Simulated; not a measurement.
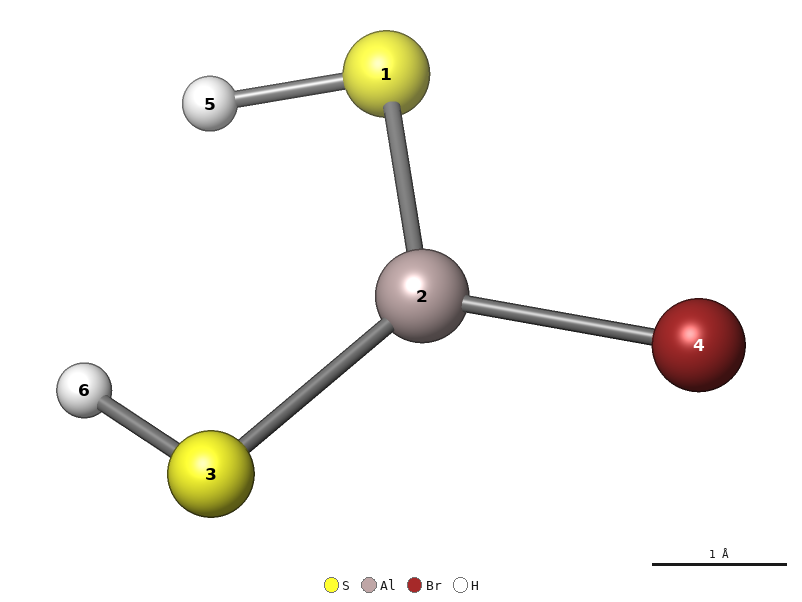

The view is orthographic, and the bar gives the scale. The geometry was computed by an optimisation with PBE0-D4/def2-TZVP. No frequency run is at hand to confirm it as a minimum.

Give an XYZ file in the frame of the picture: x to the right, y up, z towards the viewer, origin at the mean of the atomic positions.

```xyz
6
AlBrH2S2
S    0.38   1.54  -1.13
Al   0.65  -0.12   0.25
S   -0.93  -1.45   0.92
Br   2.71  -0.48   1.04
H   -0.94   1.32  -1.27
H   -1.88  -0.82   0.19
```

Time and hardware: the PBE0-D4/def2-TZVP relaxation behind this took 34 s of wall time on one NVIDIA H100 GPU, with 2 threads of AMD EPYC 7R13. Shared host and GPU; development build.
